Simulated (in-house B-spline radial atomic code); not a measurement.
# Tl⁷³⁺: binding energies from hole states

How tightly is each shell of Tl⁷³⁺ bound, and how much do the other electrons relax when one leaves?

Program: in-house B-spline radial atomic code version 1. Level of theory: Dirac-Hartree-Fock, average of configuration, Fermi nucleus, basis-set limit. These are calculated values, not measurements, unless marked.

## (1) Starting point

- element: thallium (Z = 81)
- charge: +73
- electrons: 8
- configuration: [He] 2s2 2p4
- Hamiltonian: Dirac-Coulomb
- nucleus: Fermi, rms radius 5.476 fm

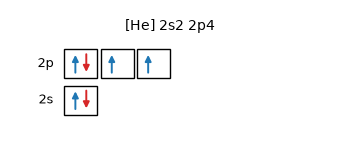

Occupation of the outer shells (arrows by Hund's rule).

The boxes draw the filling by Hund's rule, which heavy ions in jj coupling don't follow; these runs average over all states of the configuration.

Settings of the run:

```ini
Z = 81
electrons = 8.0
configuration = [He] 2s2 2p4
hamiltonian = dirac
method = hf
spin_polarised = False
nucleus = fermi
rms_radius = 5.4759
mass_number = 205
atomic_mass = 204.974427318
speed_of_light = 137.035999084
```

This reference run was done before. Its total energy is -12087.033750 hartree, and its levels are (the highest eight at most):

```csv
orbital,occupation,energy (eV),<r> (bohr)
1s1/2,2,-93936.2,0.01628
2s1/2,2,-22493.5,0.06644
2p1/2,1.33333,-22060.4,0.05440
2p3/2,2.66667,-19874.0,0.06260
```

## (2) The 1s hole

The settings differ from step 1 so:

```diff
@@ -1,4 +1,4 @@
 Z = 81
-electrons = 8.0
-configuration = [He] 2s2 2p4
+electrons = 7.0
+configuration = 1s1 2s2 2p4
 hamiltonian = dirac
```

Run with:

```console
$ python run_scf.py task.json out
```

One command runs all members of the session, one after another, from task.json.

Results of the run (chosen fields of its result record, rounded):

```text
{
  "status": "converged",
  "scf [iteration, energy, orbital gradient]": [
    [1, -8621.77261432, 12.5],
    [2, -8635.63239722, 0.327],
    [3, -8635.63480596, 0.162],
    [4, -8635.63538957, 0.0798],
    [5, -8635.63557618, 0.00101],
    [6, -8635.63557623, 5.31e-06],
    [7, -8635.63557623, 4.49e-08]
  ],
  "energy [hartree]": {"total": -8635.63557623, "kinetic": 10426.5808191, "nuclear": -19389.8981702, "coulomb": 378.736757086, "exact_exchange": -51.0549821901},
  "breit [hartree]": {"gaunt": 4.846082, "retardation": -0.6172638, "frequency_dependence": -0.1483313},
  "qed [hartree]": {"self_energy": 11.0893, "uehling": -2.323041, "wichmann_kroll": 0.1048427},
  "recoil [hartree]": 0.01979128,
  "total_with_corrections [hartree]": -8622.66419298,
  "orbitals [hartree, bohr; first row names the columns]": [
    ["name", "occ", "eps", "<r>"],
    ["1s1/2", 1.0, -3509.413, 0.016241],
    ["2s1/2", 2.0, -844.90613, 0.065794],
    ["2p1/2", 1.3333, -833.08574, 0.053628],
    ["2p3/2", 2.6667, -749.23034, 0.061857]
  ],
  "sum_r [bohr^k]": {"-1": 239.4118, "1": 0.3842831, "2": 0.02784403},
  "energy_minus_base [hartree]": 3451.39817,
  "energy_minus_base_with_corrections [hartree]": 3435.12629
}
```

Wall time 0.32 s (1 thread, shared host).

energy_minus_base is the energy less that of the reference run.

## (3) The 2s hole

The settings differ from step 2 so:

```diff
@@ -2,3 +2,3 @@
 electrons = 7.0
-configuration = 1s1 2s2 2p4
+configuration = 1s2 2s1 2p4
 hamiltonian = dirac
```

Results of the run:

```text
{
  "status": "converged",
  "scf [iteration, energy, orbital gradient]": [
    [1, -11248.6161567, 15.6],
    [2, -11260.4837268, 0.188],
    [3, -11260.4866703, 0.092],
    [4, -11260.4873782, 0.0451],
    [5, -11260.4876023, 0.000909],
    [6, -11260.4876024, 8.08e-07]
  ],
  "energy [hartree]": {"total": -11260.4876024, "kinetic": 13610.8168377, "nuclear": -25271.167197, "coulomb": 492.633306524, "exact_exchange": -92.7705496281},
  "breit [hartree]": {"gaunt": 14.49508, "retardation": -1.090572, "frequency_dependence": -0.3001932},
  "qed [hartree]": {"self_energy": 17.54365, "uehling": -3.761208, "wichmann_kroll": 0.1703407},
  "recoil [hartree]": 0.02368042,
  "total_with_corrections [hartree]": -11233.4068212,
  "orbitals [hartree, bohr; first row names the columns]": [
    ["name", "occ", "eps", "<r>"],
    ["1s1/2", 2.0, -3470.2832, 0.016282],
    ["2s1/2", 1.0, -840.16841, 0.066167],
    ["2p1/2", 1.3333, -824.14078, 0.054137],
    ["2p3/2", 2.6667, -742.88839, 0.062296]
  ],
  "sum_r [bohr^k]": {"-1": 312.0384, "1": 0.3370367, "2": 0.02335289},
  "energy_minus_base [hartree]": 826.546148,
  "energy_minus_base_with_corrections [hartree]": 824.383662
}
```

Wall time 0.29 s (1 thread, shared host).

## (4) The 2p hole

The settings differ from step 3 so:

```diff
@@ -2,3 +2,3 @@
 electrons = 7.0
-configuration = 1s2 2s1 2p4
+configuration = 1s2 2s2 2p3
 hamiltonian = dirac
```

Results of the run:

```text
{
  "status": "converged",
  "scf [iteration, energy, orbital gradient]": [
    [1, -11318.729666, 11.8],
    [2, -11329.983583, 0.0674],
    [3, -11329.9852846, 0.0332],
    [4, -11329.9856983, 0.0164],
    [5, -11329.9858311, 0.000377],
    [6, -11329.9858312, 5.06e-06],
    [7, -11329.9858312, 3.33e-08]
  ],
  "energy [hartree]": {"total": -11329.9858312, "kinetic": 13828.150507, "nuclear": -25550.1226476, "coulomb": 491.518902464, "exact_exchange": -99.53259301},
  "breit [hartree]": {"gaunt": 14.14306, "retardation": -0.9568833, "frequency_dependence": -0.209843},
  "qed [hartree]": {"self_energy": 18.66688, "uehling": -4.012281, "wichmann_kroll": 0.1811928},
  "recoil [hartree]": 0.02545781,
  "total_with_corrections [hartree]": -11302.1482477,
  "orbitals [hartree, bohr; first row names the columns]": [
    ["name", "occ", "eps", "<r>"],
    ["1s1/2", 2.0, -3472.0193, 0.016273],
    ["2s1/2", 2.0, -839.45154, 0.06617],
    ["2p1/2", 1.0, -825.8019, 0.054104],
    ["2p3/2", 2.0, -744.62799, 0.062232]
  ],
  "sum_r [bohr^k]": {"-1": 315.4858, "1": 0.3434544, "2": 0.02420741},
  "energy_minus_base [hartree]": 757.047919,
  "energy_minus_base_with_corrections [hartree]": 755.642235
}
```

Run time: 0.3 s. Hardware: 1 thread, shared host.

## (5) Results

| hole | ΔSCF (eV) | with Breit, QED, recoil (eV) | −ε of the parent (eV) | −ε less ΔSCF (eV) |
| --- | --- | --- | --- | --- |
| 1s | 93917.3 | 93474.5 | 93936.2 | 18.86 |
| 2s | 22491.5 | 22432.6 | 22493.5 | 2.00 |
| 2p | 20600.3 | 20562.1 | - | - |

**Reading.** Every ΔSCF value lies below −ε, since the other electrons relax into the hole: by 18.9 eV for 1s and 2.00 eV for 2s. A dash stands where an open shell is averaged over j, so that no single parent level belongs to the hole. Values are for the free ion, measured from the vacuum level.
